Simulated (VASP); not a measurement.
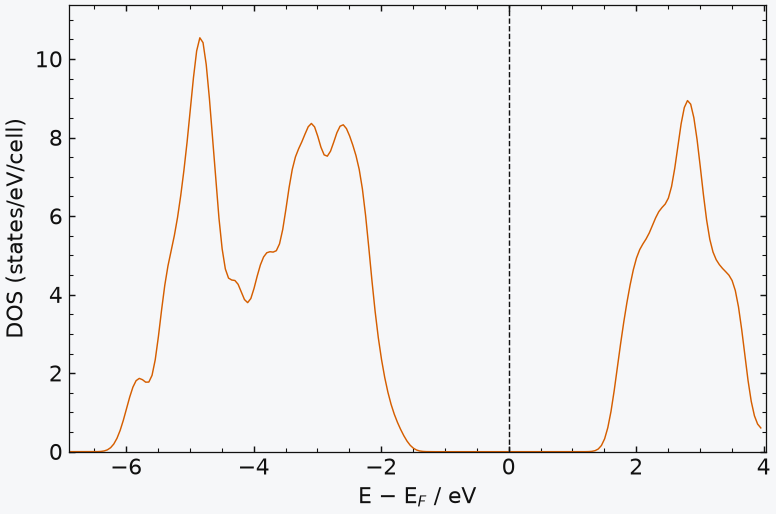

Density of states. Energies are counted from the Fermi level, put mid-gap where there is a gap. The curve is built from the levels of the k mesh with Gaussians 0.3 eV wide, which also blur the band edges.

System: ZrO2, space group P4_2/mnm (No. 136), 6 atoms in the cell, rutile type, hydrostatic strain +4.0%.

```
Zr O
1.0
     5.06249    0.00000    0.00000
     0.00000    5.06249    0.00000
     0.00000    0.00000    3.38748
Zr O
2 4
Direct
  0.00000 0.00000 0.00000
  0.50000 0.50000 0.50000
  0.30923 0.30923 0.00000
  0.19077 0.80923 0.50000
  0.80923 0.19077 0.50000
  0.69077 0.69077 0.00000
```

Computed with VASP 6.6.1: DFT, PBE, plane waves, PAW, 6×6×8 k mesh, 520 eV cutoff.

### Metal or insulator, going by the density of states?

There is a gap; over the k points computed it is 3.22 eV (indirect; the smallest direct gap is 3.28 eV).

### Where is the tallest peak of the filled states in the window?

Within the window shown, the tallest peak of the filled states lies 3.2 eV under the valence-band top, at about 11 states per eV and cell.

### How wide is the upper valence band?

The upper group of valence states starts about 4.5 eV under the valence-band top (which lies at −1.6 eV on this axis), with a gap beneath it; it holds about 24 electrons a cell.

The cell is at −16 GPa in this functional.

Run time: the PBE single point behind this (6 atoms in its input) took 2.3 min of wall time on one MPI rank of Intel Xeon Platinum 8488C. Launch command: `mpirun -np 1 vasp_std`. The host was shared with other jobs.
